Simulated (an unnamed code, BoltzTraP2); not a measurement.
# Carriers in Li3SeF (invented, antiperovskite type), part 2 of 3

Aim: where do the bands of Li3SeF (invented, antiperovskite type) have their extrema, how heavy are electrons and holes, and what Seebeck coefficient follows?

unnamed code; DFT PBEsol, scalar-relativistic, plane waves, PAW.

So far, gap on the ground-state mesh (eV): step 2 (a first look on a coarse mesh) 2.14; step 3 (relaxing cell and atoms, k-mesh 6×6×6, smearing width 0.02 eV) 3.40. The relaxed cell has a = 4.684 Å (conventional setting).

### Step 5. Tighter thresholds

The runs that follow take small differences, which need a base closer to rest than an ordinary relaxation gives.

Contents of input.yaml:

```yaml
crystal:
  lattice:
    - [4.6837001709, 0.0, 0.0]
    - [0.0, 4.6837001709, 0.0]
    - [0.0, 0.0, 4.6837001709]
  atoms:
    - { symbol: F, position: [0.0, 0.0, 0.0] }
    - { symbol: Se, position: [0.5, 0.5, 0.5] }
    - { symbol: Li, position: [0.5, 0.5, 0.0] }
    - { symbol: Li, position: [0.5, 0.0, 0.5] }
    - { symbol: Li, position: [0.0, 0.5, 0.5] }
kpoints:
  mp_grid: { grid: [6, 6, 6] }
hamiltonian:
  xc: pbesol
scf:
  occupations: { method: fixed }
output:
  forces: true
  stress: true
  eigenvalues: true
  write_density: true
  write_potential: true
  elf: true
  volumetric_format: npy
relax:
  adjacent_minimum: "off"
  f_tol: 0.001
  max_steps: 60
  cell: { stress_tol: 0.01 }
```

On the command line:

```
dft run input.yaml --threads 4 --pin off --max-ram 9216MiB --backend cpu --events-out ev --progress --plain --runs-dir out
```

Numbers of over 12 decimals in the logs are rounded to 6 here.

What it wrote:

```text
[...]
Crystal: 5 atoms, lattice volume = 102.747 Å³
Basis set: ecut = 420 eV, 2007 PW (Γ), exchange–correlation on 64×64×64 points (8 copies of the dense FFT grid, shifted against one another)
Bands: 21, of which v1, the nominal top of the filled ones, is band 16 counted from 1 (15 counted from 0)
Symmetry: 48 space group operations
[...]
k-points: 20 of 216
[...]
SCF iter   1: F=—  HF=-6837.474974 eV  |F-HF|=—  |Δ(HF+E_count)|=         —  Δρ=9.27e-3  dr2=7.65e-2  ethr=1.77e-3  ⟨swp⟩=4.5  Hψ=1738  notcnv=0  defer=51
[...]
SCF iter   7: F=-6837.459450 eV  HF=-6837.459450 eV  |F-HF|=1.82e-9  |Δ(HF+E_count)|=   1.13e-6  Δρ=8.97e-6  dr2=9.19e-8  ethr=3.13e-10  ⟨swp⟩=10.2  Hψ=3012  notcnv=0
SCF 1 converged in 7 iterations: F = -6837.459450 eV  dr2 = 9.19e-8
[...]
relax step   1: F+E_penalty+E_count = -6837.45945004 eV  Δ(F+E_penalty+E_count) = +0.000e0 eV  max|allowed force component| = 5.824e-30 eV/Å  Δτ_max = 0.0000 Å  P = +0.001 GPa  Ω = 102.747 Å³  (7 SCF iters, dr2 threshold 1.00e-7 eV, accepted)
[...]
SCF iter   8: F=-6837.459450 eV  HF=-6837.459450 eV  |F-HF|=9.09e-13  |Δ(HF+E_count)|=  2.73e-12  Δρ=1.37e-8  dr2=1.25e-13  ethr=1.00e-12  ⟨swp⟩=4.0  Hψ=1361  notcnv=0
SCF 2 converged in 8 iterations: F = -6837.459450 eV  dr2 = 1.25e-13
relax step   2: F+E_penalty+E_count = -6837.45945012 eV  Δ(F+E_penalty+E_count) = -7.961e-8 eV  max|allowed force component| = 6.193e-30 eV/Å  Δτ_max = 0.0000 Å  P = +0.001 GPa  Ω = 102.747 Å³  stress off target by 1.16e-3 GPa  SCF on the basis re-selected at this cell (its energy is not comparable with the rows above)  (8 SCF iters)
[...]
SCF converged after 8 iterations
Free energy (F): -6837.459450 eV
[...]
Internal energy: -6837.459450 eV  (E = F + TS)
E sigma→0 (E₀):  -6837.459450 eV
Fermi energy:    0.066235 eV
[...]
--- Stress (GPa, compression-positive) ---
        0.001164      -0.000000       0.000000
       -0.000000       0.001164       0.000000
        0.000000       0.000000       0.001164
  P = ⅓ Tr σ = 0.0012 GPa (0.012 kbar)
--- Band table (eV; the first three rows and the last of 20) ---
  k-point 0: bands = [... 12 lower, -1.3150, -0.0590, -0.0590, -0.0590, 3.4676, 7.0696, 7.0696, 9.3559, ... 1 higher]
  k-point 1: bands = [... 12 lower, -1.2577, -0.1625, -0.0918, -0.0918, 3.8511, 6.9884, 7.1640, 8.4379, ... 1 higher]
  k-point 2: bands = [... 12 lower, -1.1264, -0.3400, -0.1739, -0.1739, 4.7829, 6.6813, 7.4263, 7.4745, ... 1 higher]
  k-point 19: bands = [... 12 lower, -0.8455, -0.4522, -0.4522, -0.4522, 4.8240, 4.8240, 4.8240, 9.5335, ... 1 higher]
--- Relaxed structure (1 steps of the walk, 1 accepted, 1 SCFs on fresh bases) ---
[...]
cell:  # Å, volume = 102.7466 Å³
    - [4.6837001709, 0.0, 0.0]
    - [0.0, 4.6837001709, 0.0]
    - [0.0, 0.0, 4.6837001709]
  atoms:
    - { symbol: F, position: [0.0, 0.0, 0.0] }
    - { symbol: Se, position: [0.5, 0.5, 0.5] }
    - { symbol: Li, position: [0.5, 0.5, 0.0] }
    - { symbol: Li, position: [0.5, 0.0, 0.5] }
    - { symbol: Li, position: [0.0, 0.5, 0.5] }
```

Run time: 0.7 s. Hardware: 4 threads of AMD EPYC 9R45, shared host; peak memory 0.49 GiB.

Little changed from the start: no atom moved by 0.005 Å and no cell edge by 0.1 %.

This step gave:

* pressure: 0.001164 GPa

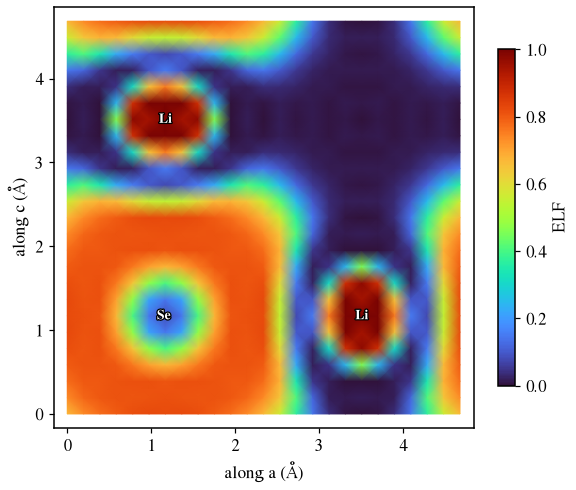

ELF in the ac plane at fractional y = 0.500, with atoms of Se and Li within 0.2 Å of it. It is the smooth field of the valence electrons, not physical close to the nuclei. The map starts off the cell's origin, so that atoms lie inside it.

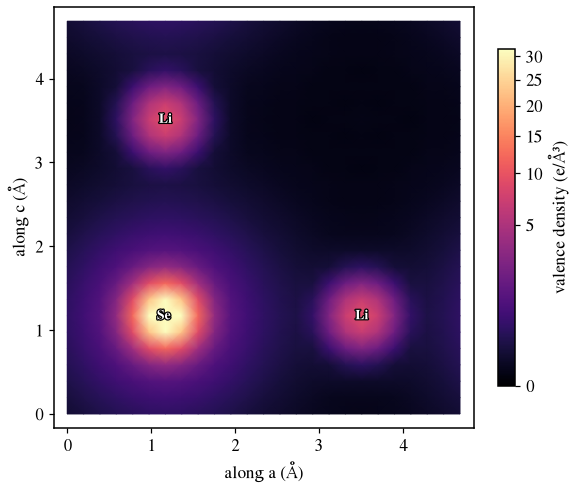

Valence density in the ac plane at fractional y = 0.500, with atoms of Se and Li within 0.2 Å of it. It is the smooth field of the valence electrons, not physical close to the nuclei. The map starts off the cell's origin, so that atoms lie inside it. The colour scale is stretched toward low values.

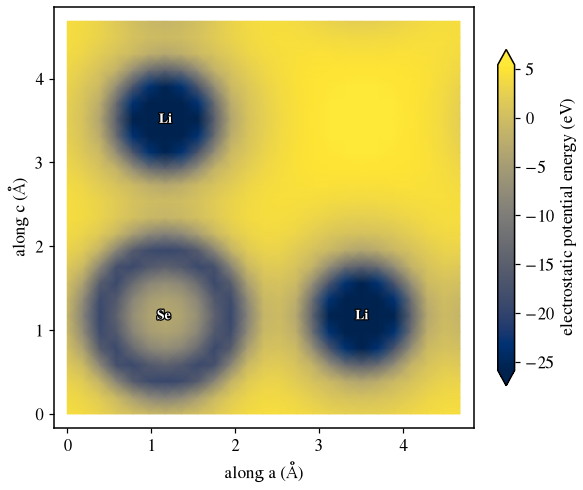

Electrostatic potential energy in the ac plane at fractional y = 0.500, with atoms of Se and Li within 0.2 Å of it. With pseudopotentials it is smooth inside the atoms' cores, unlike the true potential. The map starts off the cell's origin, so that atoms lie inside it.

### Step 6. Band mesh and path

Transport needs the bands over the whole zone. They are solved at fixed density on 10×10×10 points, with empty bands.

input.yaml, the sections that differ from step 5:

```yaml
kpoints:
  mp_grid: { grid: [6, 6, 6] }
  band_path:
    path:
      - [[0.0, 0.0, 0.0], [0.0, 0.5, 0.0], [0.5, 0.5, 0.0], [0.0, 0.0, 0.0], [0.5, 0.5, 0.5], [0.0, 0.5, 0.0]]
      - [[0.5, 0.5, 0.5], [0.5, 0.5, 0.0]]
    npoints: 8
scf:
  occupations: { method: gaussian, width: 0.01 }
  n_extra_bands: 11
output:
  eigenvalues: true
  boltztrap: { nscf_kmesh: [10, 10, 10] }
checkpoint:
  read: start.run
  write: ck
  compress: false
  write_wavefunctions: false
  write_every: 100000
# crystal, hamiltonian: as in step 5
# relax: removed
```

What it wrote:

```text
Warning: checkpoint.read: basis.xc_grid differs: saved 2, current 1 (points along each axis for each point of the dense box; where the key is left out runs that use forces, runs that use the stress, dielectric runs by a finite field, finite-displacement phonons, runs of phonons.displacement_patterns under a GGA or a meta-GGA, phonons by method: dfpt, dielectric runs by the response, runs on support functions, runs on [...]
[...]
Crystal: 5 atoms, lattice volume = 102.747 Å³
Basis set: ecut = 420 eV, 2007 PW (Γ)
Bands: 27, of which v1, the nominal top of the filled ones, is band 16 counted from 1 (15 counted from 0)
Symmetry: 48 space group operations
[...]
k-points: 20 of 216
[...]
SCF iter   1: F=—  HF=-6837.459536 eV  |F-HF|=—  |Δ(HF+E_count)|=         —  Δρ=3.07e-6  dr2=5.17e-9  ethr=2.71e-7  ⟨swp⟩=3.1  Hψ=3862  notcnv=0
eigensolver tolerance schedule: the retry pair's looser diagonalisation over-reported the residual by 16762.19 of it (diagonalisation noise at an unbounded share of the residual, at the tolerance the schedule requests for it); recorded, not acted on — ethr = c·dr2/N_el stays at c = 1.0e-1
[...]
SCF iter   2: F=-6837.459536 eV  HF=-6837.459536 eV  |F-HF|=2.04e-9  |Δ(HF+E_count)|=   9.92e-9  Δρ=1.57e-6  dr2=1.11e-9  ethr=1.61e-11  ⟨swp⟩=4.6  Hψ=1573  notcnv=0
SCF 1 converged in 2 iterations: F = -6837.459536 eV  dr2 = 1.11e-9
[...]
NSCF: frozen V_eff on 50 k-points
[...]
SCF converged after 2 iterations
Free energy (F): -6837.459536 eV
[...]
Internal energy: -6837.459536 eV  (E = F + TS)
E sigma→0 (E₀):  -6837.459536 eV
Fermi energy:    1.767003 eV
[...]
--- Band table (eV; the first three rows and the last of 20) ---
  k-point 0: bands = [... 12 lower, -1.3149, -0.0590, -0.0590, -0.0590, 3.4677, 7.0698, 7.0698, 9.3559, ... 7 higher]
  k-point 1: bands = [... 12 lower, -1.2576, -0.1625, -0.0917, -0.0917, 3.8512, 6.9886, 7.1642, 8.4379, ... 7 higher]
  k-point 2: bands = [... 12 lower, -1.1263, -0.3400, -0.1738, -0.1738, 4.7830, 6.6814, 7.4265, 7.4745, ... 7 higher]
  k-point 19: bands = [... 12 lower, -0.8454, -0.4521, -0.4521, -0.4521, 4.8241, 4.8241, 4.8241, 9.5338, ... 7 higher]
```

The job ended after 0.81 s (4 threads; peak memory 0.46 GiB).

The electronic bands at the labelled points (eV, zero at the Fermi level of the run; v1 is the highest filled band, c1 the lowest empty one):

| point | v4 | v3 | v2 | v1 | c1 | c2 | c3 | c4 |
| --- | --- | --- | --- | --- | --- | --- | --- | --- |
| Γ | -3.08 | -1.83 | -1.83 | -1.83 | 1.70 | 5.30 | 5.30 | 7.59 |
| X | -2.81 | -2.19 | -2.00 | -2.00 | 3.84 | 4.42 | 5.37 | 5.37 |
| M | -2.67 | -1.96 | -1.70 | -1.70 | 2.13 | 5.33 | 5.33 | 5.40 |
| Γ | -3.08 | -1.83 | -1.83 | -1.83 | 1.70 | 5.30 | 5.30 | 7.59 |
| R | -2.61 | -2.22 | -2.22 | -2.22 | 3.06 | 3.06 | 3.06 | 7.77 |
| X | -2.81 | -2.19 | -2.00 | -2.00 | 3.84 | 4.42 | 5.37 | 5.37 |
| jump to R | -2.61 | -2.22 | -2.22 | -2.22 | 3.06 | 3.06 | 3.06 | 7.77 |
| M | -2.67 | -1.96 | -1.70 | -1.70 | 2.13 | 5.33 | 5.33 | 5.40 |

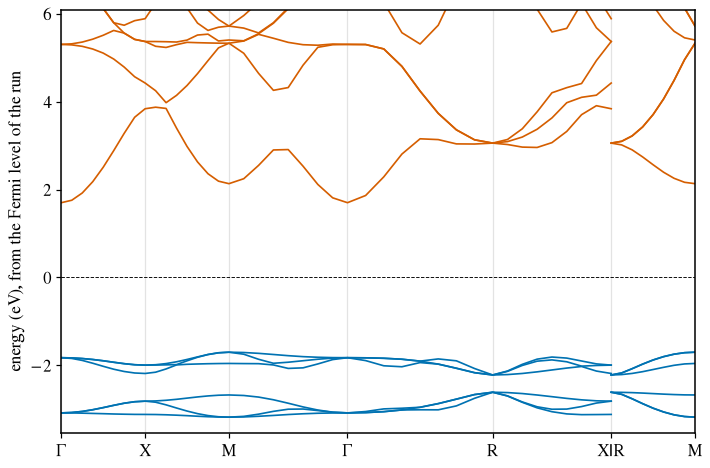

Electronic bands along the path; lines of filled and empty bands in two colours.

On this path the gap is indirect, 3.40 eV, with the valence top at M and the conduction bottom at Γ. The least direct gap is 3.53 eV.

### Step 7. Effective masses

Central differences along 13 directions give the curvature at each extremum. Two step lengths are used, which the caption names.

input.yaml, the sections that differ from step 6:

```yaml
kpoints:
  mp_grid: { grid: [6, 6, 6] }
output:
  eigenvalues: true
  eigenstates:
    kpoints:
      - [0.0, 0.0, 0.0]
      - [0.005963472, 0.0, 0.0]
      - [0.0, 0.005963472, 0.0]
      - [0.0, 0.0, 0.005963472]
      - [0.004216812, 0.004216812, 0.0]
      - [0.004216812, -0.004216812, 0.0]
      - [0.004216812, 0.0, 0.004216812]
      - [0.004216812, 0.0, -0.004216812]
      [... 151 more points cut here ...]
# crystal, hamiltonian, scf, checkpoint: as in step 6
```

What it wrote:

```text
[...]
Crystal: 5 atoms, lattice volume = 102.747 Å³
Basis set: ecut = 420 eV, 2007 PW (Γ)
Bands: 27, of which v1, the nominal top of the filled ones, is band 16 counted from 1 (15 counted from 0)
Symmetry: 48 space group operations
[...]
k-points: 20 of 216
[...]
SCF iter   2: F=-6837.459536 eV  HF=-6837.459536 eV  |F-HF|=2.04e-9  |Δ(HF+E_count)|=   9.92e-9  Δρ=1.57e-6  dr2=1.11e-9  ethr=1.61e-11  ⟨swp⟩=4.6  Hψ=1573  notcnv=0
SCF 1 converged in 2 iterations: F = -6837.459536 eV  dr2 = 1.11e-9
[...]
SCF converged after 2 iterations
Free energy (F): -6837.459536 eV
[...]
Internal energy: -6837.459536 eV  (E = F + TS)
E sigma→0 (E₀):  -6837.459536 eV
Fermi energy:    1.767003 eV
[...]
--- Band table (eV; the first three rows and the last of 20) ---
  k-point 0: bands = [... 12 lower, -1.3149, -0.0590, -0.0590, -0.0590, 3.4677, 7.0698, 7.0698, 9.3559, ... 7 higher]
  k-point 1: bands = [... 12 lower, -1.2576, -0.1625, -0.0917, -0.0917, 3.8512, 6.9886, 7.1642, 8.4379, ... 7 higher]
  k-point 2: bands = [... 12 lower, -1.1263, -0.3400, -0.1738, -0.1738, 4.7830, 6.6814, 7.4265, 7.4745, ... 7 higher]
  k-point 19: bands = [... 12 lower, -0.8454, -0.4521, -0.4521, -0.4521, 4.8241, 4.8241, 4.8241, 9.5338, ... 7 higher]
```

The job ended after 1.1 s (4 threads; peak memory 0.53 GiB).

This step gave:

- gap: 3.401 eV
- least direct gap at the extrema: 3.527 eV

Principal masses from central differences at 0.008 and 0.03 1/Å; none where several bands meet, where no mass tensor could be fitted or where the gap at the point is too small for a parabola. Band extrema:

| band | point | k1 | k2 | k3 | valleys in the zone | degeneracy | E - E_VBM (eV) | direct gap there (eV) | m1 (m_e) | m2 (m_e) | m3 (m_e) | DOS mass of one valley (m_e) | conductivity mass (m_e) | non-parabolicity (1/eV) |
| --- | --- | --- | --- | --- | --- | --- | --- | --- | --- | --- | --- | --- | --- | --- |
| conduction | Γ | 0 | 0 | 0 | 1 | 1 | 3.401 | 3.527 | 0.468 | 0.468 | 0.468 | 0.468 | 0.468 | - |
| conduction | M | 0 | -0.5 | -0.5 | 3 | 1 | 3.834 | 3.834 | 0.461 | 0.461 | 0.843 | 0.564 | 0.543 | - |
| valence | M | 0 | -0.5 | -0.5 | 3 | 2 | 0 | 3.834 | - | - | - | - | - | - |

Cartesian directions of the cell. Directional masses, by row:

| band | point | branch from the edge | offset from the edge (eV) | m along 100 (m_e) | m along 010 (m_e) | m along 001 (m_e) | m along 110 (m_e) | m along 101 (m_e) | m along 011 (m_e) | m along 111 (m_e) |
| --- | --- | --- | --- | --- | --- | --- | --- | --- | --- | --- |
| conduction | Γ | 1 | 0 | 0.468 | 0.468 | 0.468 | 0.468 | 0.468 | 0.468 | 0.468 |
| conduction | M | 1 | 0 | 0.844 | 0.461 | 0.461 | 0.596 | 0.596 | 0.461 | 0.543 |
| valence | M | 1 | 0 | 2.34 | 1.97 | 1.97 | 2.17 | 2.17 | 7.44 | 4.32 |
| valence | M | 2 | 0 | 2.34 | 1.79 | 1.79 | 2.06 | 2.06 | 1.09 | 1.32 |

The band alignment (eV, zero at the valence-band maximum):

|  | energy (eV) |
| --- | --- |
| conduction Γ | 3.40 |
| conduction M | 3.83 |
| valence M | 0.00 |
| valence M | 0.00 |

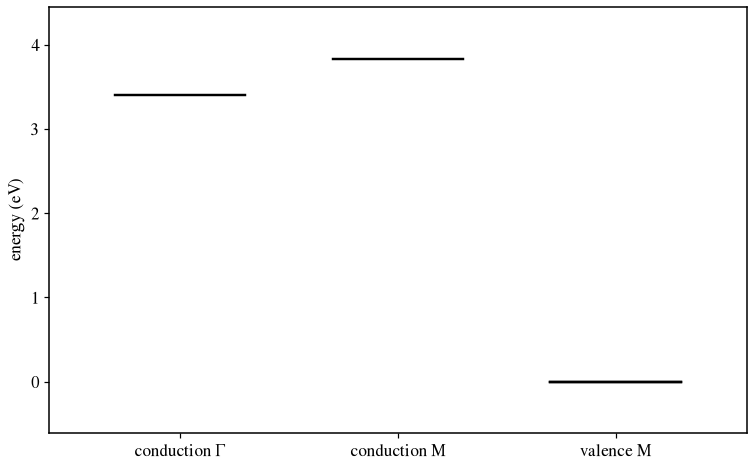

Band alignment.

The refined gap is 3.401 eV, within a few meV of the value on the ground-state mesh.

(Part 2 of 3 ends here.)

[Launcher and loader lines and one remark on files are left out of these logs.]

[Logs are printed without paths, hosts, clocks, repeated set-up lines and the standing remarks that a program may print on its own settings, such as how far it seeks lower states.]

[Hosts, paths, dates, database ids (printed as entryN), source tags and the programs' standing remarks are cut or masked in the printed files.]
